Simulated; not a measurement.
In doubt: masses and optical values from hybrid runs of this build are listed as unsure (in some of the runs), which bears on the screening that GW takes from such a start.

The crystal is MoTe2/MoTe2 (multilayer of trigonal-prismatic sheets).

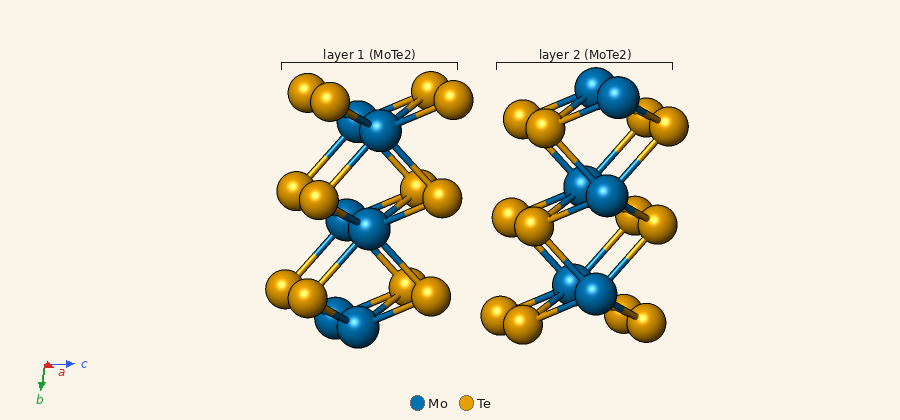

The structure (molybdenum blue, tellurium orange). 2×3×1 cells are drawn.

The cell holds 6 atoms: 2 Mo and 4 Te. Its edges and angles: a = 3.439 Å, b = 3.439 Å, c = 43.800 Å, α = 90.0°, β = 90.0°, γ = 120.0°. Regions: layer 1 (MoTe2), 3 atoms (1 Mo and 2 Te); layer 2 (MoTe2), 3 atoms (1 Mo and 2 Te). Vacuum lies along c.

```xyz
6
Lattice="3.4388 0.0000 0.0000 -1.7194 2.9781 0.0000 0.0000 0.0000 43.8000" Properties=species:S:1:pos:R:3
Mo    0.0000    1.9854   18.5639
Te    1.7194    0.9927   20.3826
Te    1.7194    0.9927   16.7491
Mo    1.7194    0.9927   25.2361
Te    0.0000    1.9854   27.0509
Te    0.0000    1.9854   23.4174
```

The structure was relaxed with PBEsol-D3(BJ). The runs that relaxed it are not among those shown. Spin-orbit coupling is left out unless a run names it. PAW set soft_2, made with PBE.

Gaps computed with an electronic-structure code without a self-energy: HSE06 1.05 eV.

Question: What gap should G0W0 on HSE06 give (9×9×1 mesh, 277 empty bands, screening to 42 eV, default PAW files)?

About 1.16 eV: on its mesh the run moves the gap from 1.15 eV by +0.11 eV, and the mesh misses the edges by 0.10 eV. Bands and cutoff are finite, so the gap is not at the basis limit. The miss can reach some tenths of an eV and take either sign; the mesh is an error of its own. The mesh in the plane is coarse for a sheet; gap and any exciton binding can still move on denser ones. The many-body steps are scalar-relativistic: spin-orbit coupling is not in them.

Measured cost of the runs behind these results (HSE06, Te2Mo, 6 atoms, cutoff 420 eV), all on 1 × NVIDIA H100 80GB HBM3 (shared by up to 6 runs) with 3 threads of AMD EPYC 7R13 (Zen 3), shared host:

| run | k-mesh | empty bands | screening cutoff | frequencies | wall time |
| --- | --- | --- | --- | --- | --- |
| SCF and bands | 6×6×1 | – | – | – | 45 s |
| G0W0 | 9×9×1 | 277 | 42 eV | contour deformation | 7.2 min |

[Paths, hosts, dates, memory and timing lines, banners, echoed tables and standing remarks are left out of the program output.]

[Logs are printed without paths, hosts, clocks, repeated set-up lines and the standing remarks that a program may print on its own settings, such as how far it seeks lower states.]

[Runs of the session that timed out or met a known fault of the program may be left out.]

[Cells called generated may have been cut or substituted from an entry of the Crystallography Open Database or the Materials Project.]

[Hosts, paths, dates, database ids (printed as entryN), source tags and the programs' standing remarks are cut or masked in the printed files.]
